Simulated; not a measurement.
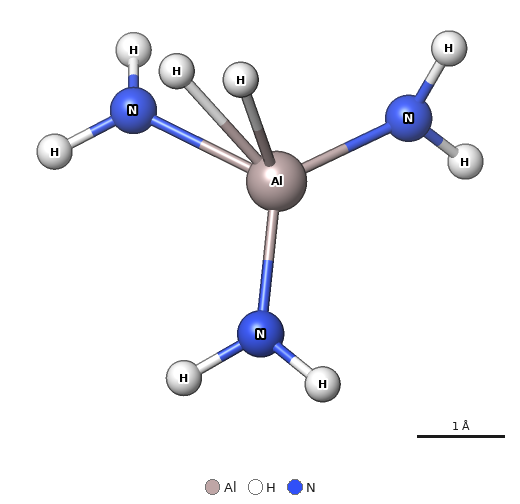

Fig. 1: The starting structure (ball-and-stick view, seen at a tilt). Sticks mark near contacts.

**AlN$_{3}$H$_{8}$: molecular dynamics (part 1 of 3)**

AlN$_{3}$H$_{8}$, computed with RKS PBE-D4/def2-SVP.

It belongs to a series of runs on one base structure; here: dynamics from the highest image of the converged band.

### The input
```yaml
crystal:
  periodic: [false, false, false]
  atoms:
    - { symbol: Al, position_ang: [-0.10215, 0.127208, 0.181344] }
    - { symbol: H, position_ang: [0.781666, -1.218813, 1.134233] }
    - { symbol: "N", position_ang: [0.536573, 1.798916, 0.297425] }
    - { symbol: "N", position_ang: [-1.815968, -0.28254, 0.526564] }
    - { symbol: H, position_ang: [0.981334, -1.372767, 0.14169] }
    - { symbol: "N", position_ang: [0.793808, -0.896791, -1.175322] }
    - { symbol: H, position_ang: [1.340378, 2.156771, -0.2225] }
    - { symbol: H, position_ang: [0.304406, 2.44652, 1.053213] }
    - { symbol: H, position_ang: [-2.58868, 0.369607, 0.37738] }
    - { symbol: H, position_ang: [-2.118623, -1.035301, 1.146826] }
    - { symbol: H, position_ang: [1.637242, -0.58109, -1.668578] }
    - { symbol: H, position_ang: [0.250012, -1.512021, -1.792178] }
basis:
  gaussian: { orbitals: def2-SVP }
hamiltonian:
  xc: pbe
  dispersion: d4
md:
  timestep: 0.5
  n_steps: 200
  ensemble: nve
  temperature: 100.0
  initial_velocities: maxwell_boltzmann
  seed: 8541
```

Launched with:
```bash
dft run input.yaml --threads 2 --pin off --max-ram 3072MiB --backend cpu --events-out ev --progress --plain --runs-dir out
```

### The program's output
```
Engine: dft, x86_64-unknown-linux-gnu
Functional definition: PBE
  parameter kappa = 0.804
  parameter beta = 0.06672455060314922
  exchange = pbe_x(kappa = kappa, mu = beta*pi^2/3)
  correlation = pbe_c(beta = beta)
1173 factors; their error is unknown
mean field evaluation 1: about -11161.1013 eV, gradient 1.1e2 eV
mean field evaluation 2: about -11089.3544 eV, gradient 1.8e2 eV
mean field evaluation 4: about -11183.6139 eV, gradient 7.1e0 eV
mean field evaluation 8: about -11183.7572 eV, gradient 1.4e-1 eV
mean field evaluation 16: about -11183.6999 eV, gradient 2.5e-4 eV
mean field -11183.69989019 eV, -410.9933903803 hartree, gradient 5.8e-5 eV, S^2 0.000000; 0 other end points of the search recorded, 0 dependent functions left out
the calculation of the forces begins
reference -11183.69993418 eV, -410.9933919971 hartree; 21, 21 occupied and 79, 79 virtual orbitals, 1173 factors
md step     0: t =     0.00 fs  T =   100.0 K  F+E_penalty+E_count = -11183.90196904 eV  E_kin = 0.129260 eV  conserved = -11183.77270904 eV  (27 SCF iters)
these checks for a lower state are left out or cut short: starts, cluster_reference, orbital_swaps, neighbouring_geometries, increment
1173 factors; their error is unknown
mean field -11183.69440682 eV, -410.9931888702 hartree, gradient 1.2e-5 eV, S^2 0.000000; 0 other end points of the search recorded, 0 dependent functions left out
the calculation of the forces begins
reference -11183.69445083 eV, -410.9931904875 hartree; 21, 21 occupied and 79, 79 virtual orbitals, 1173 factors
md step     1: t =     0.50 fs  T =    96.2 K  F+E_penalty+E_count = -11183.89693781 eV  E_kin = 0.124352 eV  conserved = -11183.77258597 eV  (31 SCF iters)
[... from here on the SCF iterations and repeated set-up lines of each step are left out, up to the last step ...]
md step     2: t =     1.00 fs  T =    86.4 K  F+E_penalty+E_count = -11183.88386718 eV  E_kin = 0.111617 eV  conserved = -11183.77225049 eV  (30 SCF iters)
md step     3: t =     1.50 fs  T =    74.4 K  F+E_penalty+E_count = -11183.86798818 eV  E_kin = 0.096141 eV  conserved = -11183.77184734 eV  (30 SCF iters)
md step     4: t =     2.00 fs  T =    65.0 K  F+E_penalty+E_count = -11183.85554000 eV  E_kin = 0.083972 eV  conserved = -11183.77156815 eV  (31 SCF iters)
md step     5: t =     2.50 fs  T =    61.3 K  F+E_penalty+E_count = -11183.85083539 eV  E_kin = 0.079289 eV  conserved = -11183.77154682 eV  (29 SCF iters)
md step     6: t =     3.00 fs  T =    63.8 K  F+E_penalty+E_count = -11183.85422499 eV  E_kin = 0.082446 eV  conserved = -11183.77177885 eV  (29 SCF iters)
md step     7: t =     3.50 fs  T =    69.6 K  F+E_penalty+E_count = -11183.86215243 eV  E_kin = 0.090023 eV  conserved = -11183.77212929 eV  (30 SCF iters)
md step     8: t =     4.00 fs  T =    74.9 K  F+E_penalty+E_count = -11183.86919021 eV  E_kin = 0.096770 eV  conserved = -11183.77242012 eV  (29 SCF iters)
md step     9: t =     4.50 fs  T =    76.0 K  F+E_penalty+E_count = -11183.87077246 eV  E_kin = 0.098248 eV  conserved = -11183.77252473 eV  (30 SCF iters)
md step    10: t =     5.00 fs  T =    71.8 K  F+E_penalty+E_count = -11183.86519336 eV  E_kin = 0.092782 eV  conserved = -11183.77241174 eV  (29 SCF iters)
md step    11: t =     5.50 fs  T =    63.4 K  F+E_penalty+E_count = -11183.85414952 eV  E_kin = 0.082012 eV  conserved = -11183.77213755 eV  (30 SCF iters)
md step    12: t =     6.00 fs  T =    54.2 K  F+E_penalty+E_count = -11183.84188812 eV  E_kin = 0.070074 eV  conserved = -11183.77181424 eV  (31 SCF iters)
md step    13: t =     6.50 fs  T =    47.9 K  F+E_penalty+E_count = -11183.83345117 eV  E_kin = 0.061882 eV  conserved = -11183.77156937 eV  (32 SCF iters)
md step    14: t =     7.00 fs  T =    47.3 K  F+E_penalty+E_count = -11183.83266491 eV  E_kin = 0.061162 eV  conserved = -11183.77150287 eV  (31 SCF iters)
md step    15: t =     7.50 fs  T =    53.3 K  F+E_penalty+E_count = -11183.84057108 eV  E_kin = 0.068922 eV  conserved = -11183.77164886 eV  (31 SCF iters)
md step    16: t =     8.00 fs  T =    64.2 K  F+E_penalty+E_count = -11183.85489989 eV  E_kin = 0.082942 eV  conserved = -11183.77195837 eV  (31 SCF iters)
md step    17: t =     8.50 fs  T =    76.2 K  F+E_penalty+E_count = -11183.87084225 eV  E_kin = 0.098527 eV  conserved = -11183.77231505 eV  (29 SCF iters)
md step    18: t =     9.00 fs  T =    85.3 K  F+E_penalty+E_count = -11183.88287240 eV  E_kin = 0.110294 eV  conserved = -11183.77257844 eV  (32 SCF iters)
md step    19: t =     9.50 fs  T =    88.4 K  F+E_penalty+E_count = -11183.88694713 eV  E_kin = 0.114310 eV  conserved = -11183.77263704 eV  (31 SCF iters)
md step    20: t =    10.00 fs  T =    84.9 K  F+E_penalty+E_count = -11183.88224153 eV  E_kin = 0.109786 eV  conserved = -11183.77245562 eV  (31 SCF iters)
md step    21: t =    10.50 fs  T =    77.0 K  F+E_penalty+E_count = -11183.87167677 eV  E_kin = 0.099576 eV  conserved = -11183.77210091 eV  (32 SCF iters)
md step    22: t =    11.00 fs  T =    68.9 K  F+E_penalty+E_count = -11183.86083892 eV  E_kin = 0.089109 eV  conserved = -11183.77173012 eV  (31 SCF iters)
md step    23: t =    11.50 fs  T =    65.0 K  F+E_penalty+E_count = -11183.85552165 eV  E_kin = 0.083999 eV  conserved = -11183.77152250 eV  (31 SCF iters)
md step    24: t =    12.00 fs  T =    67.6 K  F+E_penalty+E_count = -11183.85897426 eV  E_kin = 0.087396 eV  conserved = -11183.77157838 eV  (32 SCF iters)
md step    25: t =    12.50 fs  T =    76.2 K  F+E_penalty+E_count = -11183.87037224 eV  E_kin = 0.098515 eV  conserved = -11183.77185774 eV  (32 SCF iters)
md step    26: t =    13.00 fs  T =    87.6 K  F+E_penalty+E_count = -11183.88541470 eV  E_kin = 0.113205 eV  conserved = -11183.77221006 eV  (31 SCF iters)
md step    27: t =    13.50 fs  T =    97.6 K  F+E_penalty+E_count = -11183.89861291 eV  E_kin = 0.126146 eV  conserved = -11183.77246723 eV  (29 SCF iters)
md step    28: t =    14.00 fs  T =   103.2 K  F+E_penalty+E_count = -11183.90589397 eV  E_kin = 0.133368 eV  conserved = -11183.77252575 eV  (30 SCF iters)
md step    29: t =    14.50 fs  T =   103.6 K  F+E_penalty+E_count = -11183.90625607 eV  E_kin = 0.133881 eV  conserved = -11183.77237555 eV  (30 SCF iters)
md step    30: t =    15.00 fs  T =   100.5 K  F+E_penalty+E_count = -11183.90197172 eV  E_kin = 0.129885 eV  conserved = -11183.77208675 eV  (30 SCF iters)
md step    31: t =    15.50 fs  T =    97.3 K  F+E_penalty+E_count = -11183.89751299 eV  E_kin = 0.125738 eV  conserved = -11183.77177549 eV  (30 SCF iters)
md step    32: t =    16.00 fs  T =    97.6 K  F+E_penalty+E_count = -11183.89772378 eV  E_kin = 0.126160 eV  conserved = -11183.77156352 eV  (30 SCF iters)
md step    33: t =    16.50 fs  T =   104.0 K  F+E_penalty+E_count = -11183.90590187 eV  E_kin = 0.134367 eV  conserved = -11183.77153480 eV  (30 SCF iters)
md step    34: t =    17.00 fs  T =   116.6 K  F+E_penalty+E_count = -11183.92248376 eV  E_kin = 0.150782 eV  conserved = -11183.77170208 eV  (30 SCF iters)
md step    35: t =    17.50 fs  T =   133.7 K  F+E_penalty+E_count = -11183.94485057 eV  E_kin = 0.172850 eV  conserved = -11183.77200048 eV  (31 SCF iters)
md step    36: t =    18.00 fs  T =   151.7 K  F+E_penalty+E_count = -11183.96835428 eV  E_kin = 0.196043 eV  conserved = -11183.77231147 eV  (29 SCF iters)
md step    37: t =    18.50 fs  T =   166.9 K  F+E_penalty+E_count = -11183.98818249 eV  E_kin = 0.215675 eV  conserved = -11183.77250745 eV  (30 SCF iters)
md step    38: t =    19.00 fs  T =   177.1 K  F+E_penalty+E_count = -11184.00135910 eV  E_kin = 0.228859 eV  conserved = -11183.77250031 eV  (29 SCF iters)
md step    39: t =    19.50 fs  T =   182.4 K  F+E_penalty+E_count = -11184.00809794 eV  E_kin = 0.235813 eV  conserved = -11183.77228487 eV  (29 SCF iters)
md step    40: t =    20.00 fs  T =   185.6 K  F+E_penalty+E_count = -11184.01184259 eV  E_kin = 0.239885 eV  conserved = -11183.77195770 eV  (30 SCF iters)
md step    41: t =    20.50 fs  T =   190.4 K  F+E_penalty+E_count = -11184.01773486 eV  E_kin = 0.246049 eV  conserved = -11183.77168633 eV  (30 SCF iters)
md step    42: t =    21.00 fs  T =   199.9 K  F+E_penalty+E_count = -11184.03003090 eV  E_kin = 0.258409 eV  conserved = -11183.77162219 eV  (30 SCF iters)
md step    43: t =    21.50 fs  T =   215.1 K  F+E_penalty+E_count = -11184.04979747 eV  E_kin = 0.277992 eV  conserved = -11183.77180537 eV  (30 SCF iters)
md step    44: t =    22.00 fs  T =   233.8 K  F+E_penalty+E_count = -11184.07429731 eV  E_kin = 0.302160 eV  conserved = -11183.77213756 eV  (29 SCF iters)
md step    45: t =    22.50 fs  T =   252.2 K  F+E_penalty+E_count = -11184.09845613 eV  E_kin = 0.326008 eV  conserved = -11183.77244806 eV  (29 SCF iters, 3 dispersion substeps)
md step    46: t =    23.00 fs  T =   266.8 K  F+E_penalty+E_count = -11184.11744052 eV  E_kin = 0.344841 eV  conserved = -11183.77259961 eV  (29 SCF iters, 3 dispersion substeps)
md step    47: t =    23.50 fs  T =   275.6 K  F+E_penalty+E_count = -11184.12880349 eV  E_kin = 0.356254 eV  conserved = -11183.77254920 eV  (30 SCF iters, 3 dispersion substeps)
md step    48: t =    24.00 fs  T =   279.2 K  F+E_penalty+E_count = -11184.13321407 eV  E_kin = 0.360869 eV  conserved = -11183.77234466 eV  (30 SCF iters, 3 dispersion substeps)
md step    49: t =    24.50 fs  T =   279.8 K  F+E_penalty+E_count = -11184.13377453 eV  E_kin = 0.361693 eV  conserved = -11183.77208133 eV  (30 SCF iters, 3 dispersion substeps)
md step    50: t =    25.00 fs  T =   280.6 K  F+E_penalty+E_count = -11184.13455457 eV  E_kin = 0.362696 eV  conserved = -11183.77185841 eV  (31 SCF iters, 3 dispersion substeps)
md step    51: t =    25.50 fs  T =   284.1 K  F+E_penalty+E_count = -11184.13902466 eV  E_kin = 0.367274 eV  conserved = -11183.77175104 eV  (30 SCF iters, 3 dispersion substeps)
md step    52: t =    26.00 fs  T =   291.7 K  F+E_penalty+E_count = -11184.14885507 eV  E_kin = 0.377062 eV  conserved = -11183.77179357 eV  (30 SCF iters, 3 dispersion substeps)
md step    53: t =    26.50 fs  T =   302.8 K  F+E_penalty+E_count = -11184.16336648 eV  E_kin = 0.391397 eV  conserved = -11183.77196979 eV  (31 SCF iters, 3 dispersion substeps)
md step    54: t =    27.00 fs  T =   315.3 K  F+E_penalty+E_count = -11184.17978627 eV  E_kin = 0.407571 eV  conserved = -11183.77221563 eV  (30 SCF iters, 3 dispersion substeps)
md step    55: t =    27.50 fs  T =   326.3 K  F+E_penalty+E_count = -11184.19426776 eV  E_kin = 0.421831 eV  conserved = -11183.77243688 eV  (29 SCF iters, 3 dispersion substeps)
md step    56: t =    28.00 fs  T =   333.3 K  F+E_penalty+E_count = -11184.20338491 eV  E_kin = 0.430844 eV  conserved = -11183.77254044 eV  (29 SCF iters, 3 dispersion substeps)
md step    57: t =    28.50 fs  T =   335.1 K  F+E_penalty+E_count = -11184.20560338 eV  E_kin = 0.433132 eV  conserved = -11183.77247115 eV  (30 SCF iters, 3 dispersion substeps)
md step    58: t =    29.00 fs  T =   332.6 K  F+E_penalty+E_count = -11184.20212169 eV  E_kin = 0.429877 eV  conserved = -11183.77224515 eV  (30 SCF iters, 3 dispersion substeps)
md step    59: t =    29.50 fs  T =   328.5 K  F+E_penalty+E_count = -11184.19656052 eV  E_kin = 0.424600 eV  conserved = -11183.77196036 eV  (29 SCF iters, 3 dispersion substeps)
md step    60: t =    30.00 fs  T =   326.2 K  F+E_penalty+E_count = -11184.19340334 eV  E_kin = 0.421646 eV  conserved = -11183.77175716 eV  (30 SCF iters, 3 dispersion substeps)
md step    61: t =    30.50 fs  T =   328.1 K  F+E_penalty+E_count = -11184.19583714 eV  E_kin = 0.424099 eV  conserved = -11183.77173839 eV  (28 SCF iters, 3 dispersion substeps)
md step    62: t =    31.00 fs  T =   334.4 K  F+E_penalty+E_count = -11184.20419778 eV  E_kin = 0.432293 eV  conserved = -11183.77190463 eV  (29 SCF iters, 3 dispersion substeps)
md step    63: t =    31.50 fs  T =   343.3 K  F+E_penalty+E_count = -11184.21594903 eV  E_kin = 0.443785 eV  conserved = -11183.77216366 eV  (29 SCF iters, 3 dispersion substeps)
md step    64: t =    32.00 fs  T =   351.7 K  F+E_penalty+E_count = -11184.22705923 eV  E_kin = 0.454660 eV  conserved = -11183.77239960 eV  (30 SCF iters, 3 dispersion substeps)
md step    65: t =    32.50 fs  T =   356.8 K  F+E_penalty+E_count = -11184.23378227 eV  E_kin = 0.461250 eV  conserved = -11183.77253194 eV  (30 SCF iters, 3 dispersion substeps)
md step    66: t =    33.00 fs  T =   357.0 K  F+E_penalty+E_count = -11184.23396951 eV  E_kin = 0.461446 eV  conserved = -11183.77252357 eV  (29 SCF iters, 3 dispersion substeps)
md step    67: t =    33.50 fs  T =   352.3 K  F+E_penalty+E_count = -11184.22770523 eV  E_kin = 0.455332 eV  conserved = -11183.77237320 eV  (29 SCF iters, 3 dispersion substeps)
md step    68: t =    34.00 fs  T =   344.4 K  F+E_penalty+E_count = -11184.21732615 eV  E_kin = 0.445203 eV  conserved = -11183.77212269 eV  (31 SCF iters, 3 dispersion substeps)
md step    69: t =    34.50 fs  T =   336.4 K  F+E_penalty+E_count = -11184.20673736 eV  E_kin = 0.434877 eV  conserved = -11183.77186065 eV  (30 SCF iters, 3 dispersion substeps)
md step    70: t =    35.00 fs  T =   331.4 K  F+E_penalty+E_count = -11184.20001068 eV  E_kin = 0.428316 eV  conserved = -11183.77169459 eV  (29 SCF iters, 3 dispersion substeps)
md step    71: t =    35.50 fs  T =   331.1 K  F+E_penalty+E_count = -11184.19970747 eV  E_kin = 0.428008 eV  conserved = -11183.77169992 eV  (29 SCF iters, 3 dispersion substeps)
md step    72: t =    36.00 fs  T =   335.6 K  F+E_penalty+E_count = -11184.20571167 eV  E_kin = 0.433831 eV  conserved = -11183.77188045 eV  (29 SCF iters, 3 dispersion substeps)
md step    73: t =    36.50 fs  T =   342.7 K  F+E_penalty+E_count = -11184.21518357 eV  E_kin = 0.443017 eV  conserved = -11183.77216612 eV  (30 SCF iters, 3 dispersion substeps)
md step    74: t =    37.00 fs  T =   349.1 K  F+E_penalty+E_count = -11184.22368141 eV  E_kin = 0.451241 eV  conserved = -11183.77244034 eV  (30 SCF iters, 3 dispersion substeps)
md step    75: t =    37.50 fs  T =   351.6 K  F+E_penalty+E_count = -11184.22699940 eV  E_kin = 0.454418 eV  conserved = -11183.77258135 eV  (30 SCF iters, 3 dispersion substeps)
md step    76: t =    38.00 fs  T =   348.6 K  F+E_penalty+E_count = -11184.22305606 eV  E_kin = 0.450549 eV  conserved = -11183.77250720 eV  (28 SCF iters, 3 dispersion substeps)
md step    77: t =    38.50 fs  T =   341.1 K  F+E_penalty+E_count = -11184.21312296 eV  E_kin = 0.440902 eV  conserved = -11183.77222141 eV  (30 SCF iters, 3 dispersion substeps)
md step    78: t =    39.00 fs  T =   332.6 K  F+E_penalty+E_count = -11184.20171080 eV  E_kin = 0.429874 eV  conserved = -11183.77183685 eV  (29 SCF iters, 3 dispersion substeps)
md step    79: t =    39.50 fs  T =   327.4 K  F+E_penalty+E_count = -11184.19478784 eV  E_kin = 0.423246 eV  conserved = -11183.77154188 eV  (29 SCF iters, 3 dispersion substeps)
md step    80: t =    40.00 fs  T =   329.1 K  F+E_penalty+E_count = -11184.19688416 eV  E_kin = 0.425382 eV  conserved = -11183.77150233 eV  (29 SCF iters, 3 dispersion substeps)
md step    81: t =    40.50 fs  T =   337.9 K  F+E_penalty+E_count = -11184.20857456 eV  E_kin = 0.436819 eV  conserved = -11183.77175547 eV  (29 SCF iters, 3 dispersion substeps)
md step    82: t =    41.00 fs  T =   351.0 K  F+E_penalty+E_count = -11184.22593503 eV  E_kin = 0.453761 eV  conserved = -11183.77217364 eV  (29 SCF iters, 3 dispersion substeps)
md step    83: t =    41.50 fs  T =   363.6 K  F+E_penalty+E_count = -11184.24248310 eV  E_kin = 0.469944 eV  conserved = -11183.77253960 eV  (29 SCF iters, 3 dispersion substeps)
md step    84: t =    42.00 fs  T =   371.2 K  F+E_penalty+E_count = -11184.25250183 eV  E_kin = 0.479829 eV  conserved = -11183.77267308 eV  (29 SCF iters, 3 dispersion substeps)
md step    85: t =    42.50 fs  T =   372.4 K  F+E_penalty+E_count = -11184.25382622 eV  E_kin = 0.481302 eV  conserved = -11183.77252463 eV  (29 SCF iters, 3 dispersion substeps)
md step    86: t =    43.00 fs  T =   368.6 K  F+E_penalty+E_count = -11184.24865864 eV  E_kin = 0.476477 eV  conserved = -11183.77218180 eV  (29 SCF iters, 3 dispersion substeps)
md step    87: t =    43.50 fs  T =   363.9 K  F+E_penalty+E_count = -11184.24225210 eV  E_kin = 0.470442 eV  conserved = -11183.77181045 eV  (29 SCF iters, 3 dispersion substeps)
md step    88: t =    44.00 fs  T =   362.7 K  F+E_penalty+E_count = -11184.24034102 eV  E_kin = 0.468766 eV  conserved = -11183.77157487 eV  (29 SCF iters, 3 dispersion substeps)
md step    89: t =    44.50 fs  T =   367.5 K  F+E_penalty+E_count = -11184.24657282 eV  E_kin = 0.475000 eV  conserved = -11183.77157298 eV  (29 SCF iters, 3 dispersion substeps)
md step    90: t =    45.00 fs  T =   378.4 K  F+E_penalty+E_count = -11184.26096979 eV  E_kin = 0.489164 eV  conserved = -11183.77180541 eV  (29 SCF iters, 3 dispersion substeps)
md step    91: t =    45.50 fs  T =   392.8 K  F+E_penalty+E_count = -11184.27991625 eV  E_kin = 0.507737 eV  conserved = -11183.77217907 eV  (28 SCF iters, 3 dispersion substeps)
md step    92: t =    46.00 fs  T =   406.2 K  F+E_penalty+E_count = -11184.29761278 eV  E_kin = 0.525072 eV  conserved = -11183.77254036 eV  (29 SCF iters, 3 dispersion substeps)
md step    93: t =    46.50 fs  T =   414.5 K  F+E_penalty+E_count = -11184.30849057 eV  E_kin = 0.535763 eV  conserved = -11183.77272775 eV  (29 SCF iters, 3 dispersion substeps)
md step    94: t =    47.00 fs  T =   415.5 K  F+E_penalty+E_count = -11184.30973323 eV  E_kin = 0.537093 eV  conserved = -11183.77263987 eV  (29 SCF iters, 3 dispersion substeps)
md step    95: t =    47.50 fs  T =   410.4 K  F+E_penalty+E_count = -11184.30281229 eV  E_kin = 0.530512 eV  conserved = -11183.77230008 eV  (29 SCF iters, 3 dispersion substeps)
md step    96: t =    48.00 fs  T =   403.2 K  F+E_penalty+E_count = -11184.29305521 eV  E_kin = 0.521181 eV  conserved = -11183.77187374 eV  (28 SCF iters, 3 dispersion substeps)
md step    97: t =    48.50 fs  T =   398.8 K  F+E_penalty+E_count = -11184.28707077 eV  E_kin = 0.515481 eV  conserved = -11183.77158961 eV  (29 SCF iters, 3 dispersion substeps)
md step    98: t =    49.00 fs  T =   400.5 K  F+E_penalty+E_count = -11184.28925411 eV  E_kin = 0.517654 eV  conserved = -11183.77160027 eV  (28 SCF iters, 3 dispersion substeps)
md step    99: t =    49.50 fs  T =   408.2 K  F+E_penalty+E_count = -11184.29947897 eV  E_kin = 0.527596 eV  conserved = -11183.77188317 eV  (29 SCF iters, 3 dispersion substeps)
md step   100: t =    50.00 fs  T =   418.7 K  F+E_penalty+E_count = -11184.31342544 eV  E_kin = 0.541158 eV  conserved = -11183.77226707 eV  (28 SCF iters, 3 dispersion substeps)
md step   101: t =    50.50 fs  T =   427.5 K  F+E_penalty+E_count = -11184.32515673 eV  E_kin = 0.552604 eV  conserved = -11183.77255232 eV  (29 SCF iters, 3 dispersion substeps)
md step   102: t =    51.00 fs  T =   431.4 K  F+E_penalty+E_count = -11184.33018530 eV  E_kin = 0.557566 eV  conserved = -11183.77261913 eV  (29 SCF iters, 3 dispersion substeps)
md step   103: t =    51.50 fs  T =   429.3 K  F+E_penalty+E_count = -11184.32736461 eV  E_kin = 0.554899 eV  conserved = -11183.77246533 eV  (29 SCF iters, 3 dispersion substeps)
md step   104: t =    52.00 fs  T =   423.0 K  F+E_penalty+E_count = -11184.31897814 eV  E_kin = 0.546797 eV  conserved = -11183.77218129 eV  (29 SCF iters, 3 dispersion substeps)
md step   105: t =    52.50 fs  T =   415.8 K  F+E_penalty+E_count = -11184.30937235 eV  E_kin = 0.537474 eV  conserved = -11183.77189820 eV  (29 SCF iters, 3 dispersion substeps)
```

The PBE-D4/def2-SVP dynamics run behind this (12 atoms in its input) needed 4.1 min on 2 threads of Intel Xeon Platinum 8375C (Ice Lake), with a peak memory of 0.21 GiB. The host was shared, and the program was a development build.
